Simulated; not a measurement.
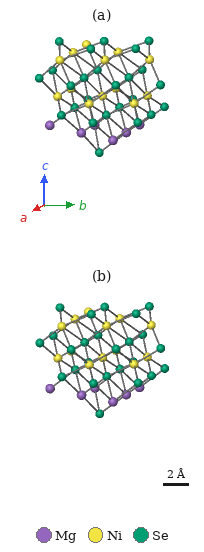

The structure of solid MgNi2Se3 (a generated structure, set up in P1) (coarse preliminary run) before (top) and after (bottom) a relaxation, at one scale.

Style: ball-and-stick. Shown: the atoms within 5.8 Å of the atom that moves most (axes of the cell of the calculation, reduced to other axes), slightly off an axis. Lengths and directions refer to the drawn axes.

These are results of DFT PBE, scalar-relativistic, plane waves, PAW, not measurements. Settings: plane-wave cutoff 420 eV; k-point mesh 6 × 6 × 2; occupations gaussian; smearing width 0.2 eV; no spin polarisation; cell and atoms relaxed; force threshold 0.025 eV/Å; at most 60 steps.

**Summarise the run.**

The run was cut off at its time limit before the relaxation converged, so the last structure is only a point on the way. A Ni atom moves most relative to the cell: 0.19 Å along [−2 −2 1]. Largest moves by element: Ni 0.19 Å, Se 0.16 Å, Mg 0.10 Å. Cell: a 3.682 → 3.714 Å (+0.9 %), b 3.685 → 3.676 Å (−0.3 %), c 18.059 → 17.461 Å (−3.3 %), α 90.6° → 90.1°, β 92.6° → 90.9°, γ 119.7° → 119.8°. Volume −2.7 %. Some distances before and after: Ni–Se 2.882 → 2.635 Å, Ni–Se 2.800 → 2.659 Å, Ni–Se 2.962 → 2.852 Å, Ni–Se 2.576 → 2.485 Å. Among the angles between lasting bonds that change: Ni–Se–Ni 84.6° → 92.9°, Se–Ni–Se 84.6° → 92.9°, Ni–Se–Ni 103.0° → 94.8°. The space group stays P1 (No. 1). After 1 geometry step the energy has fallen by 0.726 eV per cell of the calculation. Largest force component: 1.7 eV/Å at the start, 0.98 eV/Å at the end. The pressure goes from 1.13 to 1.58 GPa.

Limits of the set-up: an element that often carries a moment was run without spin polarisation.

Timing: the PBE cell relaxation behind this (12 atoms in its input) was stopped at its time limit after 9.5 min of wall time on one thread of Intel Xeon at 2.5 GHz (Skylake/Cascade Lake), with a peak memory of 0.94 GiB. Launch command: `dft run input.yaml --threads 1 --pin off --max-ram 2560MiB --backend cpu --events-out ev --progress --plain --runs-dir out`. The host was shared, and the program was a development build.
